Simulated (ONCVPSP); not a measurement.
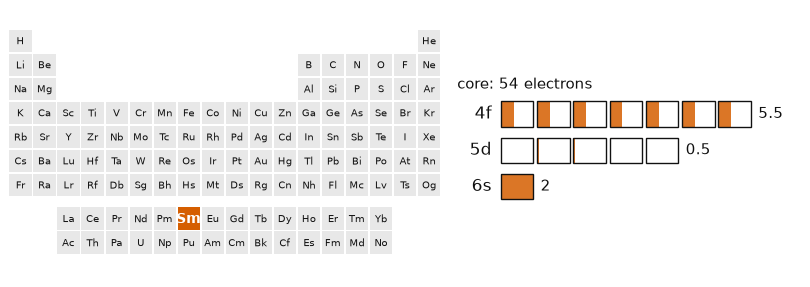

Figure 1. Left, the place of samarium in the periodic table; right, the valence shells of the reference configuration: a box for each of the 2l + 1 orbitals, shaded by the share of the shell that is filled, with the electron count at the right. The shells are those of the unaltered input.

Run report: Sm, pseudopotential generation

Samarium (Sm, Z = 62), core [Xe], reference valence 4f5.5 5d0.5 6s2, valence charge 8. (This line and the method describe the unaltered input from which the odd one was made.) Level asked for: ONCV potential, PBE, scalar-relativistic, made with ONCVPSP 4.0.1.

### Input
```
# ATOM AND REFERENCE CONFIGURATION
# atsym  z   nc   nv     iexc    psfile
  Sm 62.00   11    3        4      upf
#
#   n    l    f
    1    0    2.00
    2    0    2.00
    2    1    6.00
    3    0    2.00
    3    1    6.00
    3    2   10.00
    4    0    2.00
    4    1    6.00
    4    2   10.00
    5    0    2.00
    5    1    6.00
    4    3    5.50
    5    2    0.50
    6    0    2.00
#
# PSEUDOPOTENTIAL AND OPTIMIZATION
# lmax
    3
#
#   l,   rc,      ep,       ncon, nbas, qcut
    0    3.90    0.00    4    9    2.00
    1    4.15    0.06    4    7    2.30
    2    2.80    0.00    3    8    4.80
    3    1.00    0.00    5    9   17.40
#
# LOCAL POTENTIAL
# lloc, lpopt,  rc(5),   dvloc0
    3    5    1.00    0.00
#
# VANDERBILT-KLEINMAN-BYLANDER PROJECTORs
# l, nproj, debl
    0    1    0.70
    1    3    0.50
    2    1    2.90
    3    6    1.60
#
# MODEL CORE CHARGE
# icmod, fcfact, rcfact
    0    0.00    0.00
#
# LOG DERIVATIVE ANALYSIS
# epsh1, epsh2, depsh
   -2.00    5.00    0.02
#
# OUTPUT GRID
# rlmax, drl
    6.00    0.01
#
# TEST CONFIGURATIONS
# ncnf
    4
# nvcnf
#   n    l    f
    3
    4    3    6.00
    5    2    0.00
    6    0    2.00
#
    3
    4    3    6.00
    5    2    0.00
    6    0    1.00
#
    3
    4    3    6.00
    5    2    0.00
    6    0    0.00
#
    3
    4    3    4.00
    5    2    0.00
    6    0    0.00
#
```

Launched with:
```bash
oncvpsp.x < Sm.dat > Sm.out
```

### Output (extracts)
```
ONCVPSP  (Optimized Norm-Conservinng Vanderbilt PSeudopotential)
scalar-relativistic version 4.0.1

ONCVPSP  (Optimized Norm-Conservinng Vanderbilt PSeudopotential)
scalar-relativistic version 4.0.1 03/01/2019

While it is not required under the terms of the GNU GPL, it is
suggested that you cite D. R. Hamann, Phys. Rev. B 88, 085117 (2013)
in any publication utilizing these pseudopotentials.

test_data: must have nproj in [1,5] (0 OK lloc=4 or   3)
ERROR: test_data found   1 ERROR; stopping
```

### What the run reported

```tsv
quantity	value
outcome	refused by the program
hardware	1 CPU thread, shared host
```

### Diagnosis

One thing in this input was made wrong on purpose: nproj of l = 3 set to 6. The generator stopped with the message “test_data: must have nproj in [1,5] (0 OK lloc=4 or 3)”.

Timing: the ONCVPSP run behind this lasted 0.01 s of wall time on one thread (processor not recorded).
